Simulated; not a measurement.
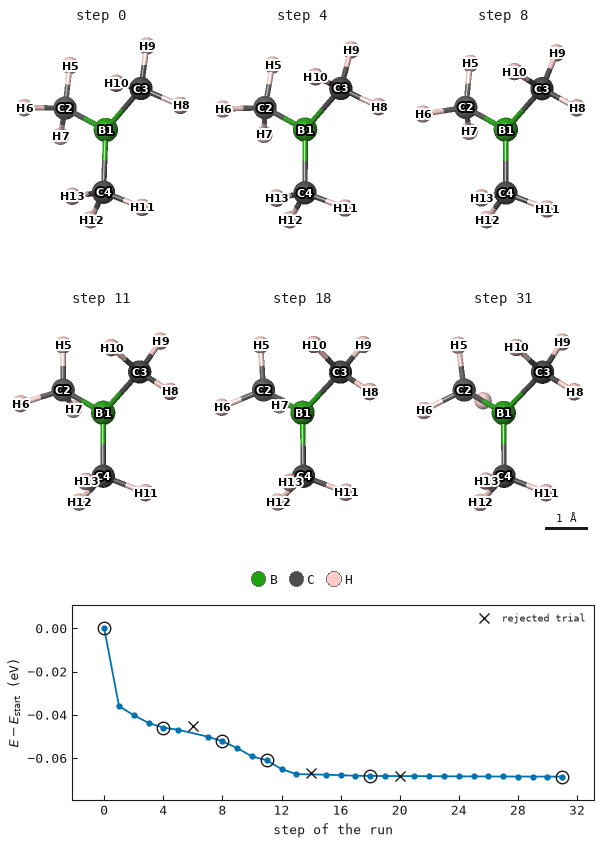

Frames of a relaxation of C$_{3}$H$_{9}$B, marked on the history of the run. Style: ball-and-stick. Shown from a free direction.



Level of theory: RKS PBE0-D4/def2-TZVP. Set-up: force threshold 0.005 eV/Å; at most 200 steps.

Q: What happens along the run?

A: The energy falls by 0.069 eV in 28 accepted moves (31 points after the start). The largest force component goes from 0.68 to 0.004 eV/Å. The line search rejected the trial steps at points 6, 14, 20 of the run, counted from 0. The forces were under the threshold at step 18 (counted from 0), but the run went on from there. The largest move after the best rigid fit is that of H7, 0.67 Å. Largest moves by element: H 0.67 Å, B 0.13 Å, C 0.12 Å. Near-neighbour distances that change, for instance: B1–C2 1.580 → 1.568 Å, C2–H7 1.092 → 1.100 Å, C2–H5 1.099 → 1.092 Å, B1–C4 1.564 → 1.569 Å. Bond angles that change, for instance: B1–C2–H6 103.9° → 112.9°, B1–C2–H7 113.6° → 106.6°, B1–C3–H9 118.7° → 111.9°. Among other motions, groups turn about B1–C2 by about 35°, B1–C3 by about 25°. From step 0 to 4: H9 moves most (0.18 Å), energy −0.046 eV. From step 4 to 8: H10 moves most (0.16 Å), energy −0.006 eV. From step 8 to 11: H10 moves most (0.21 Å), energy −0.009 eV. From step 11 to 18: H7 moves most (0.16 Å), energy −0.007 eV. From step 18 to 31: H8 moves most (0.14 Å), energy 0.000 eV.

Cost: the PBE0-D4/def2-TZVP relaxation behind this (13 atoms in its input) took 47 s (wall time) on one NVIDIA H100 GPU, with 4 threads of AMD EPYC 7R13. Command: `dft run in.yaml --threads 4 --pin off --events-out ev --progress --plain --max-ram 66560MiB --backend cuda --devices 0, --max-vram 37GiB`. The host and GPU were shared, so the time is rough. The program was a development build.
